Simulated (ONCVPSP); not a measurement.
S: pseudopotential generation

- system: sulfur (S, Z = 16), core [Ne], reference valence 3s2 3p4, valence charge 6.
- method: ONCV potential, PW91, scalar-relativistic, made with ONCVPSP 4.0.1

**Input**
```
# ATOM AND REFERENCE CONFIGURATION
# atsym  z   nc   nv     iexc    psfile
  S 16.00    3    2  -109134      upf
#
#   n    l    f
    1    0    2.00
    2    0    2.00
    2    1    6.00
    3    0    2.00
    3    1    4.00
#
# PSEUDOPOTENTIAL AND OPTIMIZATION
# lmax
    1
#
#   l,   rc,      ep,       ncon, nbas, qcut
    0    1.35    0.00    4    7    3.90
    1    1.30    0.00    4    9    7.20
#
# LOCAL POTENTIAL
# lloc, lpopt,  rc(5),   dvloc0
    4    5    0.90    1.00
#
# VANDERBILT-KLEINMAN-BYLANDER PROJECTORs
# l, nproj, debl
    0    2    1.40
    1    2    2.50
#
# MODEL CORE CHARGE
# icmod, fcfact, rcfact
    3    2.00    1.30
#
# LOG DERIVATIVE ANALYSIS
# epsh1, epsh2, depsh
   -2.00    5.00    0.02
#
# OUTPUT GRID
# rlmax, drl
    6.00    0.01
#
# TEST CONFIGURATIONS
# ncnf
    4
# nvcnf
#   n    l    f
    2
    3    0    2.00
    3    1    3.00
#
    2
    3    0    2.00
    3    1    2.00
#
    2
    3    0    2.00
    3    1    1.00
#
    2
    3    0    2.00
    3    1    3.50
#
```

Command:
```bash
oncvpsp.x < S.dat > S.out
```

**Output (extracts)**
```
ONCVPSP  (Optimized Norm-Conservinng Vanderbilt PSeudopotential)
scalar-relativistic version 4.0.1

#   n    l    f        energy (Ha)
    1    0    2.00    -8.8451487E+01
    2    0    2.00    -7.7830325E+00
    2    1    6.00    -5.7588115E+00
    3    0    2.00    -6.3591274E-01
    3    1    4.00    -2.5927738E-01

Reference configufation results
  iterations    25
  all-electron total energy (Ha)   -3.99207502D+02

Begin loop to  construct optimized pseudo wave functions
and semi-local pseudopoentials for all angular momenta

   Wellstate for l =  0  n =  4
     eigenvalue =   0.7641
     asymptotic potential =   1.2641
     half-point radius =  3.2058

Calculating optimized projector #   1

 for l=   0

    Fraction of norm inside rc  0.326499
    Optimizing pswf for qcut=   3.89 a_B^-1,  ecut=   7.58 Ha
    Residual kinetic energy error=  1.67D-02 Ha

    Energy error per electron        Cutoff
         Ha          eV             Ha
         0.01000     0.27211        8.89
         0.00100     0.02721       43.63
         0.00010     0.00272       60.72
         0.00001     0.00027       70.19

Calculating optimized projector #   2

 for l=   0

    Fraction of norm inside rc  0.134112
    Optimizing pswf for qcut=   3.89 a_B^-1,  ecut=   7.58 Ha
    Residual kinetic energy error=  1.77D-02 Ha

    Energy error per electron        Cutoff
         Ha          eV             Ha
         0.01000     0.27211        8.93
         0.00100     0.02721       45.20
         0.00010     0.00272       90.13
         0.00001     0.00027      104.07

   Wellstate for l =  1  n =  5
     eigenvalue =   2.2407
     asymptotic potential =   2.7407
     half-point radius =  3.6274

Calculating optimized projector #   1

 for l=   1

    Fraction of norm inside rc  0.184657
    Optimizing pswf for qcut=   7.22 a_B^-1,  ecut=  26.03 Ha
    Residual kinetic energy error=  4.96D-05 Ha

    Energy error per electron        Cutoff
         Ha          eV             Ha
         0.01000     0.27211        4.04
         0.00100     0.02721        6.08
         0.00010     0.00272       15.04
         0.00001     0.00027      140.47

Calculating optimized projector #   2

 for l=   1

    Fraction of norm inside rc  0.089806
    Optimizing pswf for qcut=   7.22 a_B^-1,  ecut=  26.03 Ha
    Residual kinetic energy error=  3.02D-03 Ha

    Energy error per electron        Cutoff
         Ha          eV             Ha
         0.01000     0.27211        6.15
         0.00100     0.02721       77.85
         0.00010     0.00272      198.76
         0.00001     0.00027      228.12

Construct Vanderbilt / Kleinmman-Bylander projectors

B matrix Hermiticity error, ll=   0
   1   2    8.5269E-05

  Orthonormal projector coefficients  1.4488E+01  4.2438E+00

B matrix Hermiticity error, ll=   1
   1   2   -1.1007E-04

  Orthonormal projector coefficients  1.2424E+01  2.6385E+00

Model core correction analysis
  based on d2Exc/dn_idn_j

d2excae - all-electron derivatives

   -3.532358D-02   -2.872995D-02
   -2.873086D-02   -2.670598D-02

d2excps - pseudofunction derivatives with no core correction

   -3.776763D-02   -3.033128D-02
   -3.033286D-02   -2.774699D-02

rms 2nd derivative error    1.745550E-03

rmatch, rhocmatch    0.9246    1.9268

Teter function model core charge with specified parameters

d2excps - pseudofunction derivatives with core correction

   -3.641261D-02   -2.954865D-02
   -2.954719D-02   -2.723746D-02

rms 2nd derivative error    8.374272E-04

Pseudoatom total energy  -10.118684

Diagnostic tests using Vanderbilt-Kleinman-Bylander pseudopotentials
  1 or more projectors used as specified by nproj input data

   l    rcore       rmatch      e in        delta e   norm test  slope test

   0   1.3559560   1.3971258  -0.6359127  -0.0000050   1.0000389   0.9997703
   0   1.3559560   1.3971258   0.7640873   0.0000074   1.0001768   1.0001768

   1   1.3003484   1.3398298  -0.2592774   0.0000044   1.0000349   1.0000221
   1   1.3003484   1.3398298   2.2407226   0.0000193   1.0002157   1.0002157

 Testing for bound ghosts
   n   l    E NL Schr. Eq   E Basis Diag.   E Cutoff

   1   0       -0.635918       -0.624755    101.39

   2   1       -0.259273       -0.211577    232.26

 Testing for highly-localized positive-energy ghosts
       l    <radius>/rc     E Basis Diag.   E Cutoff

       0        0.768040        4.573327    101.39  WARNING - GHOST(+)

Test configuration 0

   n   l     f        eae           eps        diff
   1   0  2.0000  -88.45148702
   2   0  2.0000   -7.78303251
   2   1  6.0000   -5.75881147
   3   0  2.0000   -0.63591274   -0.63591770   -4.96D-06
   3   1  4.0000   -0.25927738   -0.25927296    4.43D-06

    Total energies and differences
      AE_ref= -3.99207502D+02  AE_tst= -3.99207502D+02  dif=  0.00D+00
      PS_ref= -1.01186838D+01  PS_tst= -1.01186838D+01  dif=  1.07D-14
      PSP excitation error= -1.07D-14

Test configuration 1

   n   l     f        eae           eps        diff
   1   0  2.0000  -88.89243407
   2   0  2.0000   -8.21496741
   2   1  6.0000   -6.19170223
   3   0  2.0000   -1.01743293   -1.01727466    1.58D-04
   3   1  3.0000   -0.61930279   -0.61916103    1.42D-04

    Total energies and differences
      AE_ref= -3.99207502D+02  AE_tst= -3.98773123D+02  dif=  4.34D-01
      PS_ref= -1.01186838D+01  PS_tst= -9.68432414D+00  dif=  4.34D-01
      PSP excitation error=  1.91D-05

Test configuration 2

   n   l     f        eae           eps        diff
   1   0  2.0000  -89.42524213
   2   0  2.0000   -8.72945336
   2   1  6.0000   -6.70803892
   3   0  2.0000   -1.45020472   -1.44948364    7.21D-04
   3   1  2.0000   -1.03076676   -1.03003692    7.30D-04

    Total energies and differences
      AE_ref= -3.99207502D+02  AE_tst= -3.97951931D+02  dif=  1.26D+00
      PS_ref= -1.01186838D+01  PS_tst= -8.86346061D+00  dif=  1.26D+00
      PSP excitation error=  3.48D-04

Test configuration 3

   n   l     f        eae           eps        diff
   1   0  2.0000  -90.04111987
   2   0  2.0000   -9.31611833
   2   1  6.0000   -7.29759088
   3   0  2.0000   -1.92294172   -1.92092578    2.02D-03
   3   1  1.0000   -1.48335410   -1.48113623    2.22D-03

    Total energies and differences
      AE_ref= -3.99207502D+02  AE_tst= -3.96698030D+02  dif=  2.51D+00
      PS_ref= -1.01186838D+01  PS_tst= -7.61085630D+00  dif=  2.51D+00
      PSP excitation error=  1.64D-03

Test configuration 4

   n   l     f        eae           eps        diff
   1   0  2.0000  -88.65963568
   2   0  2.0000   -7.98772658
   2   1  6.0000   -5.96388131
   3   0  2.0000   -0.81928616   -0.81924210    4.41D-05
   3   1  3.5000   -0.43197888   -0.43193984    3.90D-05

    Total energies and differences
      AE_ref= -3.99207502D+02  AE_tst= -3.99035361D+02  dif=  1.72D-01
      PS_ref= -1.01186838D+01  PS_tst= -9.94653887D+00  dif=  1.72D-01
      PSP excitation error= -4.15D-06
```

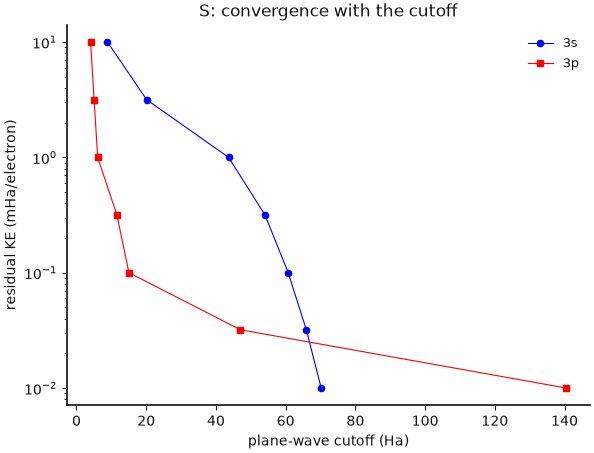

Residual kinetic energy of the pseudo-waves (the first of each channel, and further valence shells) beyond the plane-wave cutoff, as the generator prints it.

- Hardest wave at 1 mHa per electron: 3s, with rc = 1.35 bohr and qcut = 3.9 1/bohr. The optimisation minimises, but can't always remove, the kinetic energy above qcut²/2 = 7.6 Ha, and a larger rc would as a rule soften the wave at some cost in transferability.
- Cutoffs for the occupied states: 44 Ha for 1 mHa and 61 Ha for 0.1 mHa per electron. The first is set by 3s.
- Cutoffs for 1 mHa per electron: 3s: 44 Ha; 3p: 6.1 Ha.

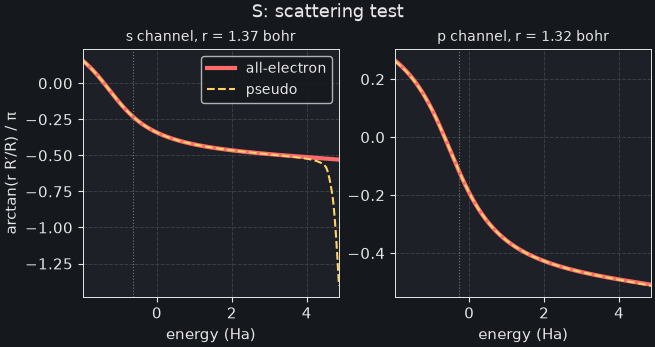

Unwrapped phase arctan(r R′/R) in units of π against energy, all-electron (solid) and pseudo (dashed); the pseudo phase is matched to the all-electron one at the reference energy. Here R(r) is the radial function. The dotted line marks the reference energy of the channel. Not drawn: d: not judged; f: not judged.

- Ghost states: Going away from the reference energies, the phases part by more than π/2 in: s at about 4.8 Ha (above its reference energy, pseudo phase lower, at the flagged ghost). Such a step is either a state that only one of the two atoms has or an ordinary level shifted in energy. The separate test gives: no bound ghost flagged; GHOST(+) flagged for s at 124.4 eV.
- Range over which the phases agree within 0.05 rad: s: up to about 4.1 Ha; p: over the whole range drawn.
- Poles, where the radial function vanishes at the test radius: s: all-electron at 3.4 Ha, pseudo at 3.3 Ha; p: all-electron at 4.4 Ha, pseudo at 4.3 Ha.

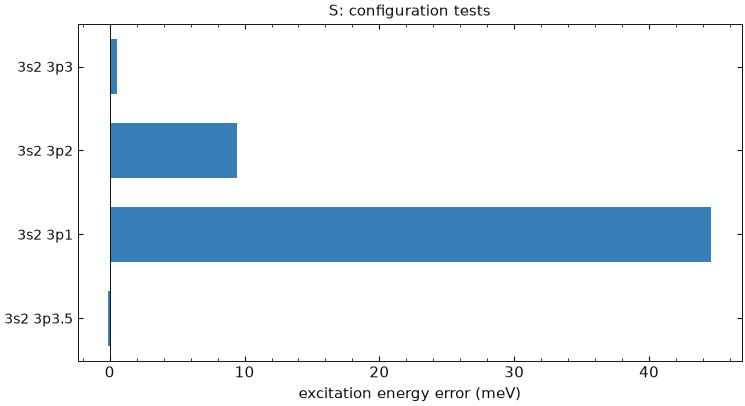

Errors, all-electron minus pseudo, of the energies of valence configurations relative to the unpolarised reference 3s2 3p4.

- Worst configuration: 3s2 3p1 (charge +3): the error is +45 meV on an all-electron energy of +68.29 eV relative to the reference, or 0.065 %.
- Configurations within 10 meV and within 50 meV: 3 and 4 of 4.

**Key numbers**

- outcome: generated
- cutoffs needed: 44 Ha and 61 Ha (the cutoffs at which the residual kinetic energy of the hardest occupied pseudo-wave falls to 1 and 0.1 mHa per electron)
- ghost test: no bound ghost flagged; GHOST(+) flagged for s at 124.4 eV
- largest excitation error: +45 meV (all-electron minus pseudo) for 3s2 3p1, out of 4 test configurations
- rms error of d²Exc/dni dnj: 1.75 mHa without and 0.84 mHa with the model core
- range over which the phases arctan(r R′/R) at the test radius agree within 0.05 rad (a looser test near the poles than one of phase shifts): s: up to about 4.1 Ha; p: over the whole range computed; d: not judged, local potential alone; f: not judged, local potential alone
- hardware: 1 CPU thread, shared host
- wall time: 2.2 s
